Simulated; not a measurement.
# C3H7BO (SMILES BCC(C)=O) at HF/3-21G

What is the vertical singlet–triplet gap of C3H7BO at HF/3-21G? 

The calculation is run with an electronic-structure code.

46 further runs of the same task are left out: 46 set aside as unsound or not needed. Runs told in other sessions of the task aren't counted.

## (1) Starting point

C3H7BO has 12 atoms, charge 0, and is taken as a singlet. SMILES: `BCC(C)=O`. Geometry: relaxed at PBE0-D4/def2-TZVP. This is one conformer, not always the lowest.

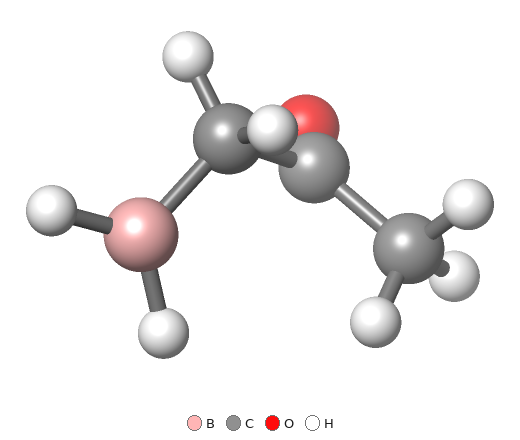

The structure, seen from a chosen angle (boron pink, carbon grey, oxygen red, hydrogen white).

## (2) The energy at HF/3-21G

input.yaml reads:

```yaml
crystal:
  periodic: [false, false, false]
  atoms:
    - {symbol: B, position_ang: [-1.581200, 0.801000, 0.222700]}
    - {symbol: C, position_ang: [-0.384500, 0.117100, 0.946500]}
    - {symbol: C, position_ang: [0.927400, 0.170900, 0.212200]}
    - {symbol: C, position_ang: [1.083400, -0.737900, -0.977300]}
    - {symbol: O, position_ang: [1.804700, 0.920200, 0.564200]}
    - {symbol: H, position_ang: [-2.525100, 1.170600, 0.856000]}
    - {symbol: H, position_ang: [-1.603000, 0.910600, -0.969000]}
    - {symbol: H, position_ang: [-0.743000, -0.928900, 0.990700]}
    - {symbol: H, position_ang: [-0.259300, 0.457700, 1.976000]}
    - {symbol: H, position_ang: [1.975700, -0.468400, -1.539000]}
    - {symbol: H, position_ang: [0.203200, -0.697900, -1.623000]}
    - {symbol: H, position_ang: [1.178600, -1.770300, -0.625900]}
basis:
  gaussian:
    orbitals: 3-21G.json
output: {orbitals: {seedname: orbitals}}
hamiltonian:
  xc: hf
accuracy: high
```

The basis set 3-21G is read from a file made from the Basis Set Exchange's data (not shown).

Started as:

```
dft run input.yaml --threads 1 --pin off --max-ram 2610MiB --events-out events.jsonl --progress --plain --runs-dir runs
```

The log of the run:

```text
Warning: RAYON_NUM_THREADS=1 ignored (pool sized by the plan → 1); use --threads N
Functional definition: HF
  name "HF"
  exchange = exact_x
  correlation = 0
1443 factors; integrals over basis functions are off by at most 5.0e-9 eV
mean field evaluation 1: about -5873.4998 eV, gradient 3.7e1 eV
mean field evaluation 2: about -5873.8683 eV, gradient 3.7e1 eV
mean field evaluation 4: about -5877.2806 eV, gradient 3.8e0 eV
mean field evaluation 8: about -5877.3633 eV, gradient 5.1e-1 eV
mean field evaluation 16: about -5877.3655 eV, gradient 1.3e-8 eV
mean field -5877.36548108 eV, -215.9891976083 hartree, gradient 1.8e-8 eV, S^2 0.000000; 0 other end points of the search recorded, 0 dependent functions left out
reference -5877.36548108 eV, -215.9891976083 hartree; 19, 19 occupied and 40, 40 virtual orbitals, 1443 factors
Total energy: -5877.36548108 eV, -215.9891976083 hartree
```

It took 0.89 s on 1 thread of Arm Neoverse V2, shared host; peak memory 0.13 GiB.

## (3) The triplet at the same level

in.yaml reads:

```yaml
crystal:
  periodic: [false, false, false]
  atoms:
    - {symbol: B, position_ang: [-1.581200, 0.801000, 0.222700]}
    - {symbol: C, position_ang: [-0.384500, 0.117100, 0.946500]}
    - {symbol: C, position_ang: [0.927400, 0.170900, 0.212200]}
    - {symbol: C, position_ang: [1.083400, -0.737900, -0.977300]}
    - {symbol: O, position_ang: [1.804700, 0.920200, 0.564200]}
    - {symbol: H, position_ang: [-2.525100, 1.170600, 0.856000]}
    - {symbol: H, position_ang: [-1.603000, 0.910600, -0.969000]}
    - {symbol: H, position_ang: [-0.743000, -0.928900, 0.990700]}
    - {symbol: H, position_ang: [-0.259300, 0.457700, 1.976000]}
    - {symbol: H, position_ang: [1.975700, -0.468400, -1.539000]}
    - {symbol: H, position_ang: [0.203200, -0.697900, -1.623000]}
    - {symbol: H, position_ang: [1.178600, -1.770300, -0.625900]}
basis:
  gaussian: {orbitals: 3-21G.json}
hamiltonian: {xc: hf}
output: {orbitals: {seedname: orbitals}}
magnetization: {spin_polarized: true, initial_magnetization: 2}
accuracy: high
```

The basis set 3-21G is read from a file made from the Basis Set Exchange's data (not shown).

Started as:

```
dft run in.yaml --threads 1 --pin off --max-ram 2610MiB --events-out events.jsonl --progress --plain --runs-dir runs
```

The log of the run:

```text
Warning: RAYON_NUM_THREADS=1 ignored (pool sized by the plan → 1); use --threads N
[... 4 set-up lines as earlier in the session ...]
1444 factors; integrals over basis functions are off by at most 5.0e-9 eV
mean field evaluation 1: about -5868.3511 eV, gradient 2.3e1 eV
mean field evaluation 2: about -5868.7848 eV, gradient 2.3e1 eV
mean field evaluation 4: about -5872.2568 eV, gradient 4.0e0 eV
mean field evaluation 8: about -5873.0822 eV, gradient 2.1e0 eV
mean field evaluation 16: about -5874.3317 eV, gradient 1.3e-1 eV
mean field evaluation 32: about -5871.4961 eV, gradient 2.3e0 eV
mean field evaluation 64: about -5871.7669 eV, gradient 3.9e0 eV
mean field -5874.33931760 eV, -215.8779881516 hartree, gradient 5.6e-8 eV, S^2 2.011751; 1 other end points of the search recorded, 0 dependent functions left out
reference -5874.33931760 eV, -215.8779881516 hartree; 20, 18 occupied and 39, 41 virtual orbitals, 1444 factors
Total energy: -5874.33931760 eV, -215.8779881516 hartree
```

It took 1.9 s on 1 thread of Arm Neoverse V2, shared host; peak memory 0.18 GiB.

## (4) Results

At HF/3-21G:

| quantity | value |
| --- | --- |
| singlet: total energy | -215.98920 Eh |
| singlet: HOMO energy | -10.81 eV |
| singlet: LUMO energy | 2.39 eV |
| singlet: HOMO–LUMO gap | 13.20 eV |
| triplet: total energy | -215.87799 Eh |
| triplet: HOMO energy (highest over α and β) | -6.65 eV |
| triplet: LUMO energy (lowest over α and β) | 2.38 eV |
| triplet: ⟨S²⟩ | 2.012 |
| vertical energy of the triplet above the singlet | 3.026 eV |

At this shape the triplet lies 3.03 eV (70 kcal/mol) above the singlet.
